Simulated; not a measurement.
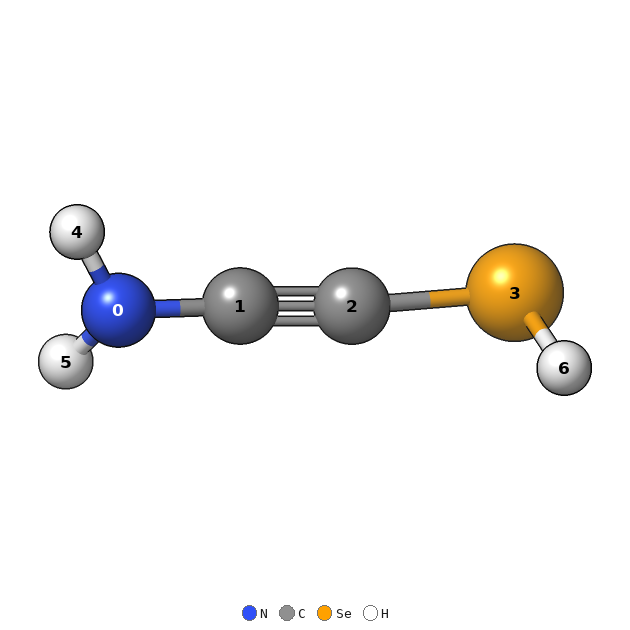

The structure as it stands in the input. Atoms are numbered from 0, in the order of the input.

Input:

```yaml
crystal:
  periodic: [false, false, false]
  atoms:
    - {symbol: N, position_ang: [-0.024218, 1.119261, 1.273407]}
    - {symbol: C, position_ang: [-0.074689, 0.276366, 0.245273]}
    - {symbol: C, position_ang: [-0.058115, -0.521438, -0.665502]}
    - {symbol: Se, position_ang: [-0.251393, -1.601319, -2.104410]}
    - {symbol: H, position_ang: [0.202009, 2.081171, 1.077691]}
    - {symbol: H, position_ang: [-0.694369, 0.991785, 2.014634]}
    - {symbol: H, position_ang: [0.961975, -2.413825, -1.886692]}
basis:
  gaussian: {orbitals: def2-SVP}
hamiltonian: {xc: {name: PBE}}
md: {timestep: 1 fs, n_steps: 20, ensemble: nve, temperature: 1000, initial_velocities: maxwell_boltzmann, seed: 317}
```

Command:

```sh
dft run in.yaml --threads 2 --pin off --events-out ev --progress --plain --max-ram 4352MiB
```

Result (its end):

```
mean field -68935.04973562 eV, -2533.3163519290 hartree, gradient 2.0e-5 eV, S^2 0.000000; 1 other end points of the search recorded, 0 dependent functions left out
the calculation of the forces begins
reference -68935.04976482 eV, -2533.3163530021 hartree; 28, 28 occupied and 61, 61 virtual orbitals, 1008 factors
md step    20: t =    20.00 fs  T =   531.5 K  F+E_penalty+E_count = -68935.04973562 eV  E_kin = 0.343534 eV  conserved = -68934.70620141 eV  (30 SCF iters)
Total energy: -68935.04976482 eV, -2533.3163530021 hartree
Atom 0 at    -0.133819     1.105538     1.335930 Å, force    -0.026901     0.870759     0.305622 eV/Å
Atom 1 at    -0.054965     0.380225     0.220308 Å, force     1.104090    -1.903620    -1.724191 eV/Å
Atom 2 at     0.248817    -0.465619    -0.699515 Å, force    -1.464305     0.766132     1.271051 eV/Å
Atom 3 at    -0.280117    -1.619901    -2.108744 Å, force     1.393331     0.259478     0.764422 eV/Å
Atom 4 at     0.276642     2.055197     1.443573 Å, force    -0.176154    -0.552981    -0.496728 eV/Å
Atom 5 at    -0.879256     0.957733     2.029226 Å, force     0.138635    -0.342023    -0.242591 eV/Å
Atom 6 at     0.953228    -2.610004    -2.093661 Å, force    -0.968695     0.902255     0.122414 eV/Å
Dipole moment:    -0.148700     0.339327     0.430687 e Å
```

Self-consistency was reached.

Cost: the run behind this (7 atoms in its input) took 19 s of wall time on 2 threads of AMD EPYC 7B13. The host was shared, and the program was a development build.
